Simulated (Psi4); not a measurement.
Interaction calculation of C$_{2}$HAlF$_{3}$ (charge −1) (part 1 of 2)

The run: interaction calculation of C$_{2}$HAlF$_{3}$, charge −1. Method and program: PBE/3-21G, RKS, dispersion D2 (Psi4 1.11).

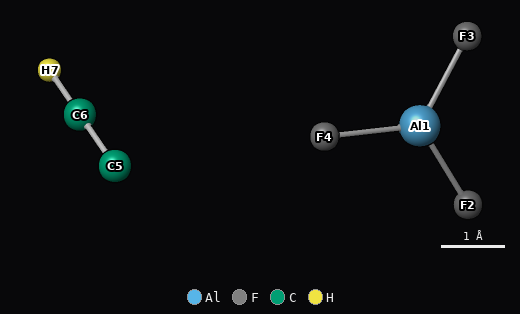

Fig. 1: The input geometry (ball-and-stick view, seen at a tilt; atoms are numbered from 1 in the order of the input). Sticks mark near contacts. Bond lengths as drawn: Al–F 1.63 Å, C–C 1.24 Å and C–H 1.07 Å.

**The input (calc.py)**
```python
import psi4

psi4.set_memory(1600000000)
psi4.set_num_threads(1)
psi4.set_output_file('psi4.out', False)

geom = psi4.geometry("""
0 1
Al    -0.000200    -0.000290    -0.001260
F      1.630840    -0.027090     0.013490
F     -0.791540     1.425990    -0.016640
F     -0.839100    -1.398610     0.004400
--
-1 1
C     -3.173560    -4.692730     1.213110
C     -3.759400    -4.573120     0.128490
H     -4.265520    -4.469640    -0.809540
units angstrom
symmetry c1
no_reorient
no_com
""")

psi4.set_options({
    'basis': '3-21G',
    'reference': 'rks',
})

e, wfn = psi4.energy('pbe-d2', bsse_type='nocp', return_wfn=True)
print('E =', round(e, 9))
```

Launched with:
```bash
python calc.py
```

**Output**
```
Psi4 1.11 release

  //>>>>>>>>>>>>>>>>>>>>>>>>>>>>>>>>>>>//
  //   ManyBody Setup: N-Body Levels 2 //
  //<<<<<<<<<<<<<<<<<<<<<<<<<<<<<<<<<<<//

    Model chemistry "(auto)" (§A):          3
        Number of 1-body computations:      2 (nocp: 2, cp: 0, vmfc_compute: 0)
        Number of 2-body computations:      1 (nocp: 1, cp: 0, vmfc_compute: 0)

    -----------------------------------------------------------------------
                               Psi4 1.11 release

    h
    h
    h

    -----------------------------------------------------------------------

    Memory:     1.5 GiB
    Threads:    1
                ecpint, einsums, f̶o̶r̶t̶e̶, gauxc, gcp, g̶d̶m̶a̶, geometric, g̶p̶u̶_̶d̶f̶c̶c̶,
                i̶n̶t̶e̶g̶r̶a̶t̶o̶r̶x̶x̶, i̶p̶i̶, libefp, m̶d̶i̶, m̶p̶2̶d̶, m̶r̶c̶c̶, ooo,
                o̶p̶e̶n̶f̶e̶r̶m̶i̶o̶n̶p̶s̶i̶4̶, pcmsolver, p̶s̶i̶4̶f̶o̶c̶k̶c̶i̶, p̶s̶i̶x̶a̶s̶,
                p̶y̶e̶i̶n̶s̶u̶m̶s̶, r̶e̶s̶p̶, s̶i̶m̶i̶n̶t̶, s̶n̶s̶m̶p̶2̶,
                v̶2̶r̶d̶m̶_̶c̶a̶s̶s̶c̶f̶

   => Loading Basis Set <=

    Name: 3-21G
    Role: ORBITAL
    Keyword: BASIS

   => PBE-D2: Empirical Dispersion <=

        s6 =       0.750000
    alpha6 =      20.000000
       sr6 =       1.100000

         ---------------------------------------------------------
                                   SCF
                              RKS Reference
                        1 Threads,   1525 MiB Core
         ---------------------------------------------------------

  ==> Geometry <==

    Molecular point group: c1
    Full point group: C1

    Geometry (in Bohr), charge = 0, multiplicity = 1:

       Center              X                  Y                   Z               Mass
    ------------   -----------------  -----------------  -----------------  -----------------
         AL          -0.000377945225    -0.000548020576    -0.002381054918    26.981538530000
         F            3.081840954442    -0.051192680739     0.025492405432    18.998403162730
         F           -1.495793817345     2.694730557642    -0.031445042728    18.998403162730
         F           -1.585669191872    -2.642989856327     0.008314794952    18.998403162730

  Running in c1 symmetry.

  Rotational constants: A =      0.22238  B =      0.22233  C =      0.11118 [cm^-1]
  Rotational constants: A =   6666.79706  B =   6665.36875  C =   3333.04373 [MHz]
  Nuclear repulsion =  159.395255335653644

  Charge       = 0
  Multiplicity = 1
  Electrons    = 40
  Nalpha       = 20
  Nbeta        = 20

  ==> Algorithm <==

  SCF Algorithm Type is DF.
  DIIS enabled.
  MOM disabled.
  Fractional occupation disabled.
  Guess Type is SAD.
  Energy threshold   = 1.00e-06
  Density threshold  = 1.00e-06
  Integral threshold = 1.00e-12

  ==> Primary Basis <==

  Basis Set: 3-21G
    Blend: 3-21G
    Number of shells: 22
    Number of basis functions: 40
    Number of Cartesian functions: 40
    Spherical Harmonics?: false
    Max angular momentum: 1

  ==> DFT Potential <==

   => LibXC <=

    Version 7.1.2

   => Composite Functional: PBE-D2 <=

    PBE GGA Exchange-Correlation Functional

    Deriv               =              1
    GGA                 =           TRUE
    Meta                =          FALSE

    Exchange Hybrid     =          FALSE
    MP2 Hybrid          =          FALSE

   => Exchange Functionals <=

    1.0000     XC_GGA_X_PBE

   => Correlation Functionals <=

    1.0000     XC_GGA_C_PBE

   => LibXC Density Thresholds  <==

    XC_GGA_C_PBE:  1.00E-12
    XC_GGA_X_PBE:  1.00E-15

   => Molecular Quadrature <=

    Radial Scheme          =       TREUTLER
    Pruning Scheme         =           NONE
    Nuclear Scheme         =       TREUTLER

    Blocking Scheme        =         OCTREE
    BS radius alpha        =              1
    Pruning alpha          =              1
    Radial Points          =             75
    Spherical Points       =            302
    Total Points           =          87455
    Total Blocks           =            721
    Max Points             =            256
    Max Functions          =             38
    Weights Tolerance      =       1.00E-15

   => Loading Basis Set <=

    Name: (3-21G AUX)
    Role: JKFIT
    Keyword: DF_BASIS_SCF

  ==> Integral Setup <==

  DFHelper Memory: AOs need 0.007 GiB; user supplied 1.045 GiB.
  SCF_SUBTYPE=INCORE selected. In-core MEM_DF algorithm will be used.
  Using in-core AOs.

  ==> MemDFJK: Density-Fitted J/K Matrices <==

    J tasked:                   Yes
    K tasked:                    No
    wK tasked:                   No
    Memory [MiB]:              1070
    Algorithm:                 Core
    Schwarz Cutoff:           1E-12
    Mask sparsity (%):       6.8750
    Fitting Condition:        1E-10

   => Auxiliary Basis Set <=

  Basis Set: (3-21G AUX)
    Blend: DEF2-UNIVERSAL-JKFIT
    Number of shells: 113
    Number of basis functions: 434
    Number of Cartesian functions: 434
    Spherical Harmonics?: false
    Max angular momentum: 4

  Cached 100.0% of DFT collocation blocks in 0.072 [GiB].

  Minimum eigenvalue in the overlap matrix is 1.2020243531E-01.
  Reciprocal condition number of the overlap matrix is 4.4668458717E-02.
    Using symmetric orthogonalization.

  ==> Pre-Iterations <==

  SCF Guess: Superposition of Atomic Densities via on-the-fly atomic UHF (no occupation information).

   -------------------------
    Irrep   Nso     Nmo
   -------------------------
     A         40      40
   -------------------------
    Total      40      40
   -------------------------

  ==> Iterations <==

                           Total Energy        Delta E     RMS |[F,P]|

   @DF-RKS iter SAD:  -538.04031373296357   -5.38040e+02   0.00000e+00
   @DF-RKS iter   1:  -538.59885087756140   -5.58537e-01   1.75459e-02 DIIS/ADIIS
   @DF-RKS iter   2:  -538.23439029028521    3.64461e-01   3.17686e-02 DIIS/ADIIS
   @DF-RKS iter   3:  -538.74228140163086   -5.07891e-01   1.61236e-03 DIIS/ADIIS
   @DF-RKS iter   4:  -538.74319611535373   -9.14714e-04   2.68265e-04 DIIS/ADIIS
   @DF-RKS iter   5:  -538.74323710628391   -4.09909e-05   4.53513e-05 DIIS
   @DF-RKS iter   6:  -538.74323768575687   -5.79473e-07   3.06048e-05 DIIS
   @DF-RKS iter   7:  -538.74323817282084   -4.87064e-07   7.17771e-07 DIIS
  Energy and wave function converged.

  ==> Post-Iterations <==

   Electrons on quadrature grid:
      Ntotal   =   40.0000308294 ; deviation = 3.083e-05

    Orbital Energies [Eh]
    ---------------------

    Doubly Occupied:

       1A    -55.047333     2A    -24.112947     3A    -24.112837
       4A    -24.112775     5A     -3.973202     6A     -2.575718
       7A     -2.572027     8A     -2.572019     9A     -1.055951
      10A     -1.041785    11A     -1.041636    12A     -0.414706
      13A     -0.369756    14A     -0.369693    15A     -0.358859
      16A     -0.330410    17A     -0.330331    18A     -0.315758
      19A     -0.315655    20A     -0.307139

    Virtual:

      21A     -0.070566    22A     -0.025500    23A      0.078038
      24A      0.078102    25A      0.183894    26A      0.234084
      27A      0.323994    28A      0.324200    29A      1.713010
      30A      1.713126    31A      1.742100    32A      1.764507
      33A      1.764534    34A      1.864081    35A      1.971335
      36A      1.974338    37A      1.974391    38A      3.187672
      39A      3.204427    40A      3.204877

    Final Occupation by Irrep:
              A
    DOCC [    20 ]
    NA   [    20 ]
    NB   [    20 ]

  @DF-RKS Final Energy:  -538.74323817282084

   => Energetics <=

    Nuclear Repulsion Energy =            159.3952553356536441
    One-Electron Energy =               -1070.2473555429546650
    Two-Electron Energy =                 421.8315815115245186
    DFT Exchange-Correlation Energy =     -49.7215939868338168
    Empirical Dispersion Energy =          -0.0011254902105846
    VV10 Nonlocal Energy =                  0.0000000000000000
    Total Energy =                       -538.7432381728208384

Computation Completed

Properties will be evaluated at   0.000000,   0.000000,   0.000000 [a0]

Properties computed using the SCF density matrix

 Multipole Moments:

 ------------------------------------------------------------------------------------
     Multipole            Electronic (a.u.)      Nuclear  (a.u.)        Total (a.u.)
 ------------------------------------------------------------------------------------

 L = 1.  Multiply by 2.5417464519 to convert [e a0] to [Debye]
 Dipole X            :          0.0008086           -0.0015118           -0.0007032
 Dipole Y            :          0.0011915           -0.0021921           -0.0010006
 Dipole Z            :          0.0054773           -0.0096943           -0.0042170
 Magnitude           :                                                    0.0043907

 ------------------------------------------------------------------------------------

	total time  =          3 seconds =       0.05 minutes

    Psi4 run time: 0:00:02.73

    -----------------------------------------------------------------------
                               Psi4 1.11 release

    h
    h
    h

    -----------------------------------------------------------------------

    Memory:     1.5 GiB
    Threads:    1
                ecpint, einsums, f̶o̶r̶t̶e̶, gauxc, gcp, g̶d̶m̶a̶, geometric, g̶p̶u̶_̶d̶f̶c̶c̶,
                i̶n̶t̶e̶g̶r̶a̶t̶o̶r̶x̶x̶, i̶p̶i̶, libefp, m̶d̶i̶, m̶p̶2̶d̶, m̶r̶c̶c̶, ooo,
                o̶p̶e̶n̶f̶e̶r̶m̶i̶o̶n̶p̶s̶i̶4̶, pcmsolver, p̶s̶i̶4̶f̶o̶c̶k̶c̶i̶, p̶s̶i̶x̶a̶s̶,
                p̶y̶e̶i̶n̶s̶u̶m̶s̶, r̶e̶s̶p̶, s̶i̶m̶i̶n̶t̶, s̶n̶s̶m̶p̶2̶,
                v̶2̶r̶d̶m̶_̶c̶a̶s̶s̶c̶f̶

  ==> Geometry <==

    Molecular point group: c1
    Full point group: C1

    Geometry (in Bohr), charge = -1, multiplicity = 1:

       Center              X                  Y                   Z               Mass
    ------------   -----------------  -----------------  -----------------  -----------------
         C           -5.997159242708    -8.867974480720     2.292445660054    12.000000000000
         C           -7.104236396046    -8.641944338854     0.242810909860    12.000000000000
         H           -8.060664582663    -8.446395479391    -1.529808887603     1.007825032230

  Running in c1 symmetry.

  Rotational constants: A =      1.42801  B =      0.01981  C =      0.01954 [cm^-1]
  Rotational constants: A =  42810.81220  B =    593.96197  C =    585.83404 [MHz]
  Nuclear repulsion =   19.721435329905592

  Charge       = -1
  Multiplicity = 1
  Electrons    = 14
  Nalpha       = 7
  Nbeta        = 7

  ==> Primary Basis <==

  Basis Set: 3-21G
    Blend: 3-21G
    Number of shells: 12
    Number of basis functions: 20
    Number of Cartesian functions: 20
    Spherical Harmonics?: false
    Max angular momentum: 1

   => Molecular Quadrature <=

    Radial Scheme          =       TREUTLER
    Pruning Scheme         =           NONE
    Nuclear Scheme         =       TREUTLER

    Blocking Scheme        =         OCTREE
    BS radius alpha        =              1
    Pruning alpha          =              1
    Radial Points          =             75
    Spherical Points       =            302
    Total Points           =          63917
    Total Blocks           =            534
    Max Points             =            256
    Max Functions          =             20
    Weights Tolerance      =       1.00E-15

  ==> Integral Setup <==

  DFHelper Memory: AOs need 0.001 GiB; user supplied 1.082 GiB.
  SCF_SUBTYPE=INCORE selected. In-core MEM_DF algorithm will be used.
  Using in-core AOs.

  ==> MemDFJK: Density-Fitted J/K Matrices <==

    J tasked:                   Yes
    K tasked:                    No
    wK tasked:                   No
    Memory [MiB]:              1108
    Algorithm:                 Core
    Schwarz Cutoff:           1E-12
    Mask sparsity (%):       0.0000
    Fitting Condition:        1E-10

   => Auxiliary Basis Set <=
```

Run time: the Psi4 run behind this (7 atoms in its input) took 20 s (wall time) on one thread of Intel Xeon Platinum 8259CL (Skylake/Cascade Lake). The host was shared with other jobs, which can slow a run.
